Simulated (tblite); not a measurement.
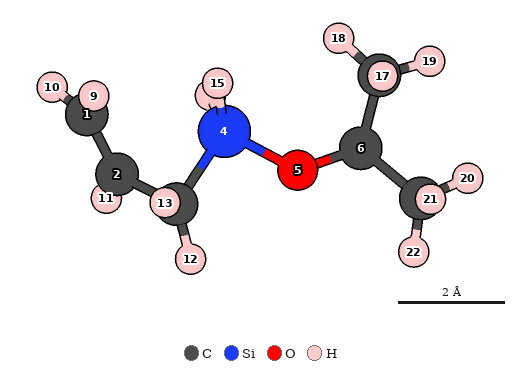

The starting structure (ball-and-stick view, seen on its broad side; atoms are numbered from 1 in the order of the input). Bond lengths as drawn: C–C 1.32 to 1.53 Å, C–H 1.07 to 1.10 Å, C–O 1.37 Å, C–Si 1.82 Å, H–Si 1.46 to 1.53 Å and O–Si 1.58 Å.

**Run report: C$_{6}$H$_{14}$OSi, saddle-point search**

System: C$_{6}$H$_{14}$OSi, SMILES C=CC[SiH2]OC(C)C.
Method: GFN2-xTB saddle search (eigenvector following) and harmonic vibrations, gas phase (tblite 0.8.0).

## The program's output
```
step      E/eV     max force
  0    -700.98427   2.9366
  1    -701.39100   1.7836
  2    -701.61839   1.0089
  3    -701.75396   0.5135
  4    -701.82765   0.4500
  5    -701.89204   0.3126
  6    -701.93745   0.2015
  7    -701.97394   0.1968
  8    -702.00133   0.2335
  9    -702.02757   0.3107
 10    -702.04605   0.2302
 11    -702.06299   0.2173
 12    -702.07296   0.3042
 13    -702.07661   0.2130
 14    -702.07640   0.5075
 15    -702.07996   0.1813
 16    -702.08167   0.1178
 17    -702.08301   0.1203
 18    -702.08476   0.1131
 19    -702.08528   0.1497
 20    -702.08774   0.1436
 21    -702.09220   0.0880
 22    -702.09543   0.0598
 23    -702.09868   0.1141
 24    -702.09702   0.0397
 25    -702.09777   0.0283
 26    -702.10060   0.0223
 27    -702.10395   0.0589
 28    -702.10210   0.0092
 29    -702.10416   0.0195
 30    -702.10628   0.0202
 31    -702.10842   0.0122
 32    -702.11130   0.0276
 33    -702.11418   0.0386
 34    -702.11627   0.1082
 35    -702.11536   0.0112
 36    -702.11625   0.0083
 37    -702.11760   0.0300
 38    -702.11676   0.0073
 39    -702.11749   0.0104
 40    -702.11840   0.0118
 41    -702.11957   0.0082
 42    -702.12112   0.0139
 43    -702.12260   0.0165
 44    -702.12400   0.0171
 45    -702.12468   0.0438
 46    -702.12433   0.0075
 47    -702.12502   0.0062
 48    -702.12597   0.0088
 49    -702.12685   0.0107
 50    -702.12766   0.0088
 51    -702.12854   0.0126
 52    -702.12937   0.0153
 53    -702.13003   0.0164
 54    -702.13045   0.0338
 55    -702.13095   0.0171
 56    -702.13092   0.0249
 57    -702.13095   0.0209
 58    -702.13096   0.0022
lowest wavenumbers (cm-1): -43.5 37.1 60.9 74.1 106.8 191.9
```

## Trajectory as extended XYZ (Å, eV, eV/Å), 12 frames, from step=0 to step=58
```
22
Properties=species:S:1:pos:R:3:forces:R:3 step=0 energy=-700.98427
C     3.4557    0.2008    0.6598    0.5880  -0.0710  -0.0980
C     2.8859   -0.3673   -0.3926    0.1000   0.4890  -0.9840
C     1.8511    0.3743   -1.1852    2.1340  -0.0960  -2.0150
Si    0.8376    0.0311    0.2853   -1.2550  -0.0930   1.9620
O    -0.5382   -0.1794   -0.4667   -0.5530   0.0150  -0.9850
C    -1.7874   -0.4951   -0.0021   -0.6440  -0.1790   0.0080
C    -2.1383    0.3373    1.2123   -0.0590  -0.0030   0.0930
C    -2.8629   -0.2784   -1.0665   -0.3000  -0.0770   0.0020
H     3.3991    1.2656    0.7637    0.0990   0.0270   0.3250
H     4.0354   -0.3814    1.3486    0.2830   0.1720   0.0730
H     3.0213   -1.4090   -0.6068   -0.0580  -0.2380   0.0220
H     1.5970   -0.0757   -2.1598    0.1930  -0.0370   0.6000
H     2.1586    1.4120   -1.3915   -0.2100  -0.4370   0.3320
H     0.9664   -1.1306    1.2695   -0.0320   0.6370  -0.4850
H     1.0362    1.3327    0.9210   -0.3200  -0.1130   0.6030
H    -1.7750   -1.5570    0.2724   -0.0980  -0.1400   0.1130
H    -2.1056    1.3894    0.9475   -0.0610   0.0220   0.0130
H    -1.4153    0.1667    1.9999   -0.0300  -0.0480   0.1180
H    -3.1358    0.0528    1.5230   -0.0680   0.1670   0.3050
H    -3.8037   -0.5928   -0.6288   -0.2250   0.0030   0.0030
H    -2.9535    0.7708   -1.3350    0.1800  -0.0070  -0.0060
H    -2.7287   -0.8668   -1.9681    0.3370   0.0050   0.0030
22
Properties=species:S:1:pos:R:3:forces:R:3 step=5 energy=-701.89204
C     3.7610    0.2682    0.5254    0.0580  -0.2460  -0.1840
C     3.0689   -0.4007   -0.3863    0.2170   0.1410   0.1400
C     1.9335    0.2133   -1.1161    0.1900   0.0210  -0.0890
Si    0.6730    0.1636    0.2893   -0.1120  -0.0640   0.1170
O    -0.6820   -0.1658   -0.5003   -0.0330   0.0170  -0.0730
C    -1.9436   -0.5070   -0.0043   -0.1020  -0.0090  -0.0060
C    -2.2500    0.2357    1.2882   -0.0100   0.0400   0.0160
C    -2.9360   -0.1956   -1.1187   -0.0540  -0.0260   0.0210
H     3.6176    1.3279    0.6404    0.0440   0.0260   0.0640
H     4.4698   -0.2055    1.1827    0.1170   0.0490  -0.1360
H     3.1759   -1.4719   -0.4979    0.1190   0.0630   0.0050
H     1.6365   -0.3409   -2.0052    0.0780  -0.0200   0.1250
H     2.1603    1.2375   -1.4119   -0.0110  -0.0880   0.0580
H     0.9496   -0.9054    1.2673   -0.0270   0.0680  -0.0370
H     0.7443    1.4303    1.0273   -0.1110  -0.0140   0.0050
H    -1.9361   -1.5891    0.1992   -0.0520   0.0260  -0.0050
H    -2.1152    1.3055    1.1336   -0.0610  -0.0890   0.0030
H    -1.5630   -0.0855    2.0705   -0.0940   0.0390  -0.0830
H    -3.2710    0.0386    1.6025   -0.0020   0.0190   0.0170
H    -3.9385   -0.5064   -0.8435   -0.0510   0.0230   0.0020
H    -2.9207    0.8728   -1.3185   -0.0650  -0.0030  -0.0030
H    -2.6345   -0.7197   -2.0237   -0.0380   0.0280   0.0430
22
Properties=species:S:1:pos:R:3:forces:R:3 step=10 energy=-702.04605
C     4.0114    0.2132    0.3741   -0.0090  -0.1240  -0.1060
C     3.1362   -0.4199   -0.3924    0.1170   0.1210   0.1570
C     1.9325    0.2275   -0.9753    0.0710  -0.0250   0.0400
Si    0.6231    0.2281    0.4055   -0.0150  -0.0020   0.0210
O    -0.6949   -0.2276   -0.3968   -0.0100   0.0000  -0.0010
C    -2.0034   -0.5317    0.0081   -0.0140   0.0200   0.0050
C    -2.3979    0.2044    1.2815   -0.0070   0.0020  -0.0120
C    -2.9170   -0.1900   -1.1653   -0.0200   0.0020   0.0050
H     3.9339    1.2763    0.5399    0.0220  -0.0450   0.0090
H     4.8300   -0.2927    0.8632   -0.0430   0.0570  -0.1170
H     3.2075   -1.4909   -0.5331    0.0540   0.0320  -0.0060
H     1.5783   -0.3078   -1.8547    0.0380  -0.0030   0.0360
H     2.1578    1.2511   -1.2699    0.0070  -0.0150   0.0240
H     0.9648   -0.7229    1.4733   -0.0200   0.0070  -0.0040
H     0.5313    1.5556    1.0315   -0.0350  -0.0310  -0.0270
H    -2.0403   -1.6147    0.1998   -0.0140  -0.0010  -0.0030
H    -2.3433    1.2783    1.1217   -0.0100  -0.0180  -0.0110
H    -1.7142   -0.0593    2.0849   -0.0360   0.0070  -0.0190
H    -3.4102   -0.0643    1.5724    0.0050   0.0110  -0.0170
H    -3.9409   -0.4884   -0.9623   -0.0150   0.0000   0.0190
H    -2.8814    0.8807   -1.3509   -0.0280   0.0010   0.0020
H    -2.5634   -0.7051   -2.0551   -0.0380   0.0070   0.0030
22
Properties=species:S:1:pos:R:3:forces:R:3 step=15 energy=-702.07996
C     4.1686    0.2219    0.2597   -0.1060  -0.0680  -0.1050
C     3.1713   -0.4302   -0.3178    0.1160   0.0740   0.1180
C     1.9515    0.2095   -0.8726    0.0060   0.0060   0.0110
Si    0.5702    0.2686    0.4419    0.0120   0.0000   0.0140
O    -0.7020   -0.3130   -0.3604   -0.0200  -0.0140  -0.0050
C    -2.0387   -0.5700   -0.0111   -0.0010   0.0000  -0.0070
C    -2.4543    0.1205    1.2809    0.0000   0.0030   0.0010
C    -2.9225   -0.1334   -1.1782    0.0060   0.0050   0.0090
H     4.1731    1.2986    0.3303   -0.0130  -0.0420  -0.0150
H     5.0226   -0.2856    0.6758   -0.0160   0.0020  -0.0110
H     3.1904   -1.5128   -0.3620    0.0150   0.0430   0.0130
H     1.6048   -0.3394   -1.7470    0.0030   0.0000   0.0010
H     2.1833    1.2271   -1.1837   -0.0020   0.0030   0.0000
H     0.9056   -0.5471    1.6167   -0.0040  -0.0070  -0.0080
H     0.3676    1.6478    0.9090    0.0030  -0.0160   0.0010
H    -2.1280   -1.6593    0.1235    0.0040   0.0160  -0.0060
H    -2.3653    1.1978    1.1692   -0.0020  -0.0090   0.0010
H    -1.8137   -0.1972    2.0991   -0.0080   0.0050  -0.0140
H    -3.4851   -0.1293    1.5192    0.0090   0.0070  -0.0030
H    -3.9597   -0.3932   -0.9855    0.0020   0.0010   0.0010
H    -2.8420    0.9425   -1.3148   -0.0030  -0.0120   0.0020
H    -2.5976   -0.6237   -2.0920    0.0000   0.0020   0.0030
22
Properties=species:S:1:pos:R:3:forces:R:3 step=21 energy=-702.09220
C     4.2261    0.3168    0.1376   -0.0500   0.0040  -0.0280
C     3.1751   -0.4172   -0.1864    0.0490   0.0080   0.0230
C     1.9395    0.1020   -0.8248    0.0110  -0.0110  -0.0110
Si    0.5262    0.2655    0.4442    0.0090   0.0000  -0.0020
O    -0.7030   -0.4476   -0.3184   -0.0220  -0.0090  -0.0070
C    -2.0709   -0.6074   -0.0413   -0.0030  -0.0010  -0.0080
C    -2.4753   -0.0239    1.3057    0.0030   0.0020   0.0020
C    -2.8719    0.0260   -1.1781    0.0090   0.0060   0.0090
H     4.2622    1.3765   -0.0702   -0.0090  -0.0870   0.0100
H     5.0931   -0.1048    0.6186   -0.0170   0.0190  -0.0090
H     3.1674   -1.4778    0.0424    0.0080   0.0820  -0.0090
H     1.6264   -0.5719   -1.6235    0.0100   0.0110   0.0210
H     2.1407    1.0772   -1.2680   -0.0020  -0.0250   0.0050
H     0.8466   -0.4075    1.7091    0.0020  -0.0060   0.0050
H     0.2804    1.6816    0.7494    0.0000   0.0050   0.0020
H    -2.2566   -1.6927   -0.0309    0.0010   0.0170  -0.0040
H    -2.3121    1.0506    1.3075   -0.0010  -0.0160   0.0020
H    -1.8801   -0.4659    2.1000   -0.0090   0.0030  -0.0120
H    -3.5264   -0.2249    1.4958    0.0050   0.0020   0.0010
H    -3.9335   -0.1630   -1.0434    0.0070   0.0050   0.0010
H    -2.6981    1.0997   -1.1948   -0.0010  -0.0160   0.0030
H    -2.5556   -0.3912   -2.1306    0.0000   0.0060   0.0060
22
Properties=species:S:1:pos:R:3:forces:R:3 step=26 energy=-702.10060
C     4.2296    0.4085    0.0946   -0.0180  -0.0050  -0.0070
C     3.2062   -0.3927   -0.1431    0.0140   0.0110   0.0030
C     1.9417    0.0113   -0.8062    0.0110  -0.0060  -0.0040
Si    0.5311    0.1806    0.4630   -0.0050  -0.0040   0.0000
O    -0.7207   -0.4530   -0.3336    0.0040   0.0020   0.0030
C    -2.0916   -0.5885   -0.0609   -0.0010   0.0010  -0.0010
C    -2.4843   -0.0277    1.2990    0.0000   0.0000   0.0000
C    -2.8767    0.0886   -1.1826    0.0010   0.0030   0.0010
H     4.2194    1.4432   -0.2092   -0.0030  -0.0180   0.0010
H     5.1191    0.0682    0.5980   -0.0110   0.0120  -0.0070
H     3.2468   -1.4254    0.1812    0.0030   0.0220  -0.0020
H     1.6624   -0.7346   -1.5511    0.0070   0.0030   0.0110
H     2.0856    0.9609   -1.3215   -0.0030  -0.0180   0.0030
H     0.8192   -0.5583    1.6996   -0.0020  -0.0020  -0.0030
H     0.3412    1.5916    0.8270    0.0020  -0.0070   0.0000
H    -2.3021   -1.6688   -0.0758   -0.0020   0.0030  -0.0020
H    -2.2928    1.0414    1.3275    0.0010  -0.0030   0.0010
H    -1.9033   -0.5045    2.0830   -0.0020  -0.0010  -0.0020
H    -3.5406   -0.2053    1.4821    0.0000   0.0010   0.0000
H    -3.9419   -0.0832   -1.0549    0.0010   0.0040   0.0000
H    -2.6825    1.1583   -1.1718    0.0010   0.0000   0.0010
H    -2.5657   -0.3105   -2.1443    0.0000   0.0040   0.0000
22
Properties=species:S:1:pos:R:3:forces:R:3 step=31 energy=-702.10842
C     4.2126    0.4879    0.0661   -0.0080  -0.0010  -0.0030
C     3.2269   -0.3731   -0.1131    0.0050   0.0060   0.0010
C     1.9441   -0.0735   -0.7951    0.0060  -0.0050  -0.0010
Si    0.5341    0.1114    0.4709   -0.0050  -0.0040   0.0010
O    -0.7312   -0.4729   -0.3418    0.0060   0.0020   0.0040
C    -2.1060   -0.5762   -0.0752    0.0000   0.0010  -0.0010
C    -2.4865   -0.0368    1.2967    0.0000   0.0000   0.0000
C    -2.8694    0.1482   -1.1821    0.0010   0.0030   0.0000
H     4.1546    1.4981   -0.3058   -0.0030  -0.0060  -0.0020
H     5.1173    0.2229    0.5869   -0.0060   0.0090  -0.0040
H     3.3156   -1.3785    0.2790    0.0020   0.0100   0.0010
H     1.6982   -0.8793   -1.4874    0.0040  -0.0010   0.0070
H     2.0409    0.8451   -1.3734   -0.0020  -0.0120   0.0010
H     0.7975   -0.6596    1.6935   -0.0020  -0.0020  -0.0040
H     0.3838    1.5201    0.8607    0.0020  -0.0080   0.0000
H    -2.3463   -1.6496   -0.1158   -0.0020   0.0010  -0.0020
H    -2.2656    1.0256    1.3507    0.0010  -0.0010   0.0010
H    -1.9209   -0.5477    2.0703   -0.0010  -0.0020  -0.0010
H    -3.5478   -0.1893    1.4737    0.0000   0.0010   0.0000
H    -3.9391    0.0025   -1.0606    0.0010   0.0040   0.0000
H    -2.6462    1.2116   -1.1458    0.0020   0.0020   0.0010
H    -2.5667   -0.2367   -2.1523    0.0000   0.0030   0.0000
22
Properties=species:S:1:pos:R:3:forces:R:3 step=36 energy=-702.11625
C     4.1867    0.5681    0.0339   -0.0020   0.0020  -0.0020
C     3.2452   -0.3502   -0.0885    0.0020   0.0020   0.0010
C     1.9479   -0.1568   -0.7800    0.0010  -0.0020   0.0020
Si    0.5390    0.0309    0.4852   -0.0050  -0.0040   0.0010
O    -0.7403   -0.4867   -0.3500    0.0070   0.0020   0.0040
C    -2.1178   -0.5604   -0.0881    0.0000   0.0000   0.0000
C    -2.4881   -0.0347    1.2919    0.0000   0.0000  -0.0010
C    -2.8594    0.2019   -1.1842    0.0000   0.0030  -0.0010
H     4.0775    1.5496   -0.3977   -0.0040   0.0010  -0.0050
H     5.1045    0.3806    0.5650   -0.0010   0.0060  -0.0010
H     3.3849   -1.3243    0.3628    0.0030   0.0020   0.0040
H     1.7405   -1.0134   -1.4216    0.0020  -0.0070   0.0030
H     1.9951    0.7291   -1.4127   -0.0020  -0.0040  -0.0030
H     0.7749   -0.7886    1.6817   -0.0020  -0.0020  -0.0030
H     0.4324    1.4303    0.9198    0.0010  -0.0070   0.0010
H    -2.3852   -1.6264   -0.1473   -0.0020   0.0000  -0.0020
H    -2.2396    1.0203    1.3646    0.0010   0.0010   0.0010
H    -1.9384   -0.5734    2.0580    0.0000  -0.0030   0.0000
H    -3.5535   -0.1623    1.4636   -0.0010   0.0010  -0.0010
H    -3.9329    0.0819   -1.0673    0.0000   0.0040  -0.0010
H    -2.6091    1.2585   -1.1293    0.0020   0.0040   0.0010
H    -2.5642   -0.1741   -2.1600    0.0000   0.0030  -0.0010
22
Properties=species:S:1:pos:R:3:forces:R:3 step=42 energy=-702.12112
C     4.1685    0.6228    0.0093   -0.0090  -0.0040  -0.0030
C     3.2586   -0.3315   -0.0748    0.0060   0.0080   0.0000
C     1.9523   -0.2073   -0.7657    0.0080  -0.0050  -0.0030
Si    0.5458   -0.0396    0.5035    0.0000  -0.0030   0.0000
O    -0.7455   -0.4753   -0.3589   -0.0020  -0.0010  -0.0010
C    -2.1231   -0.5419   -0.0956   -0.0010   0.0010  -0.0020
C    -2.4887   -0.0144    1.2850    0.0000   0.0010   0.0010
C    -2.8595    0.2272   -1.1907    0.0010   0.0020   0.0020
H     4.0233    1.5839   -0.4572   -0.0010  -0.0100   0.0010
H     5.0946    0.4865    0.5420   -0.0100   0.0070  -0.0060
H     3.4337   -1.2836    0.4105    0.0000   0.0130  -0.0020
H     1.7753   -1.0898   -1.3816    0.0050   0.0040   0.0080
H     1.9619    0.6611   -1.4242    0.0000  -0.0130   0.0050
H     0.7557   -0.9251    1.6572   -0.0010  -0.0050   0.0000
H     0.4784    1.3386    1.0065    0.0010  -0.0030   0.0030
H    -2.3988   -1.6059   -0.1553   -0.0010   0.0030  -0.0010
H    -2.2282    1.0377    1.3597    0.0000  -0.0030   0.0000
H    -1.9458   -0.5608    2.0507   -0.0020   0.0000  -0.0020
H    -3.5558   -0.1301    1.4553    0.0010   0.0010   0.0000
H    -3.9339    0.1144   -1.0744    0.0020   0.0030   0.0000
H    -2.6020    1.2821   -1.1340    0.0010  -0.0010   0.0010
H    -2.5666   -0.1491   -2.1672    0.0010   0.0030   0.0000
22
Properties=species:S:1:pos:R:3:forces:R:3 step=47 energy=-702.12502
C     4.1479    0.6697   -0.0154   -0.0030   0.0010  -0.0010
C     3.2670   -0.3136   -0.0609    0.0020   0.0030   0.0010
C     1.9566   -0.2538   -0.7518    0.0020  -0.0020   0.0010
Si    0.5495   -0.0981    0.5173   -0.0030  -0.0030   0.0010
O    -0.7483   -0.4711   -0.3646    0.0040   0.0010   0.0030
C    -2.1266   -0.5275   -0.1026    0.0000   0.0010   0.0000
C    -2.4885   -0.0034    1.2802    0.0000   0.0000   0.0000
C    -2.8540    0.2545   -1.1945    0.0010   0.0020   0.0000
H     3.9731    1.6074   -0.5174   -0.0020  -0.0010  -0.0020
H     5.0786    0.5817    0.5190   -0.0030   0.0050  -0.0020
H     3.4712   -1.2410    0.4589    0.0010   0.0040   0.0010
H     1.8088   -1.1594   -1.3408    0.0020  -0.0020   0.0030
H     1.9352    0.5942   -1.4358   -0.0010  -0.0050   0.0000
H     0.7365   -1.0301    1.6384   -0.0020  -0.0020  -0.0030
H     0.5112    1.2624    1.0692    0.0010  -0.0060   0.0010
H    -2.4127   -1.5884   -0.1678   -0.0010   0.0010  -0.0010
H    -2.2152    1.0450    1.3612    0.0010   0.0000   0.0000
H    -1.9539   -0.5606    2.0439   -0.0010  -0.0010   0.0000
H    -3.5572   -0.1067    1.4478    0.0000   0.0010   0.0000
H    -3.9295    0.1514   -1.0802    0.0000   0.0020   0.0000
H    -2.5865    1.3064   -1.1316    0.0010   0.0010   0.0000
H    -2.5632   -0.1192   -2.1726    0.0000   0.0020   0.0000
22
Properties=species:S:1:pos:R:3:forces:R:3 step=52 energy=-702.12937
C     4.1086    0.7419   -0.0577   -0.0090  -0.0080  -0.0010
C     3.2757   -0.2836   -0.0406    0.0060   0.0090  -0.0010
C     1.9628   -0.3261   -0.7283    0.0080  -0.0020   0.0000
Si    0.5535   -0.1897    0.5395   -0.0090  -0.0030   0.0010
O    -0.7497   -0.4716   -0.3680    0.0120   0.0030   0.0090
C    -2.1297   -0.5070   -0.1122    0.0010   0.0000   0.0000
C    -2.4876    0.0113    1.2739    0.0000   0.0000   0.0000
C    -2.8368    0.2995   -1.1996    0.0000   0.0010   0.0000
H     3.8877    1.6384   -0.6144    0.0010  -0.0100   0.0050
H     5.0436    0.7313    0.4769   -0.0100   0.0030  -0.0060
H     3.5244   -1.1681    0.5324   -0.0020   0.0110  -0.0050
H     1.8632   -1.2651   -1.2742    0.0030   0.0060   0.0050
H     1.8939    0.4865   -1.4514    0.0010  -0.0080   0.0040
H     0.7055   -1.1862    1.6102   -0.0020   0.0040  -0.0070
H     0.5536    1.1407    1.1619    0.0000  -0.0100  -0.0020
H    -2.4359   -1.5616   -0.1883    0.0000   0.0000   0.0000
H    -2.1914    1.0525    1.3668    0.0000   0.0000   0.0000
H    -1.9697   -0.5653    2.0348   -0.0010   0.0000   0.0000
H    -3.5593   -0.0696    1.4348    0.0010   0.0010   0.0000
H    -3.9147    0.2167   -1.0913    0.0010   0.0010   0.0000
H    -2.5489    1.3453   -1.1253    0.0010   0.0000   0.0000
H    -2.5487   -0.0703   -2.1800    0.0000   0.0010   0.0000
22
Properties=species:S:1:pos:R:3:forces:R:3 step=58 energy=-702.13096
C     4.0592    0.8106   -0.1021   -0.0010  -0.0020   0.0000
C     3.2784   -0.2519   -0.0225    0.0010   0.0020   0.0000
C     1.9695   -0.3972   -0.7034    0.0020   0.0000   0.0000
Si    0.5559   -0.2800    0.5611    0.0010   0.0000   0.0000
O    -0.7475   -0.4769   -0.3674    0.0000   0.0010  -0.0020
C    -2.1293   -0.4877   -0.1203    0.0000   0.0000   0.0010
C    -2.4847    0.0243    1.2688    0.0000   0.0000   0.0000
C    -2.8112    0.3455   -1.2036   -0.0010   0.0000  -0.0010
H     3.7938    1.6602   -0.7101    0.0000  -0.0010   0.0010
H     4.9932    0.8787    0.4294   -0.0020   0.0000  -0.0010
H     3.5694   -1.0880    0.6003    0.0000   0.0010  -0.0010
H     1.9215   -1.3646   -1.2045    0.0000   0.0000   0.0000
H     1.8561    0.3753   -1.4636    0.0000   0.0000   0.0000
H     0.6725   -1.3321    1.5816    0.0000  -0.0020   0.0010
H     0.5870    1.0170    1.2480    0.0000   0.0020   0.0010
H    -2.4577   -1.5345   -0.2092   -0.0010  -0.0020   0.0000
H    -2.1636    1.0567    1.3750    0.0000   0.0010   0.0000
H    -1.9867   -0.5732    2.0268    0.0000  -0.0010   0.0010
H    -3.5592   -0.0317    1.4211    0.0000   0.0000   0.0000
H    -3.8913    0.2862   -1.1030   -0.0010   0.0000   0.0000
H    -2.5003    1.3837   -1.1163    0.0010   0.0020   0.0000
H    -2.5250   -0.0202   -2.1860    0.0000   0.0000  -0.0010
```

This output came from the following input.

## The input
```
{"job": {"xc": "GFN2-xTB", "basis": "xTB", "kind": "saddle"}, "charge": 0, "multiplicity": 1}
C      3.455710     0.200845     0.659761
C      2.885943    -0.367260    -0.392562
C      1.851134     0.374264    -1.185210
Si     0.837575     0.031084     0.285314
O     -0.538173    -0.179377    -0.466654
C     -1.787402    -0.495103    -0.002116
C     -2.138260     0.337255     1.212256
C     -2.862933    -0.278356    -1.066483
H      3.399059     1.265565     0.763670
H      4.035411    -0.381426     1.348604
H      3.021347    -1.408976    -0.606762
H      1.596973    -0.075659    -2.159762
H      2.158647     1.411963    -1.391531
H      0.966390    -1.130649     1.269531
H      1.036208     1.332710     0.920990
H     -1.775023    -1.556965     0.272375
H     -2.105632     1.389382     0.947512
H     -1.415339     0.166748     1.999917
H     -3.135753     0.052813     1.522973
H     -3.803713    -0.592836    -0.628768
H     -2.953503     0.770825    -1.335005
H     -2.728664    -0.866846    -1.968052
```

The first line tells a small driver script what to run in tblite; the rest is the geometry in Å.

Run as:
```bash
OMP_NUM_THREADS=1 python <driver script> task.json out
```

## Key numbers

- outcome: converged
- total energy: −702.1310 eV
- point group: C1
- hardware: 1 CPU thread, shared host
- wall time: 29 s
- peak memory: 0.2 GiB

Hardware: one thread of Arm Neoverse N1. The machine was shared with other jobs.
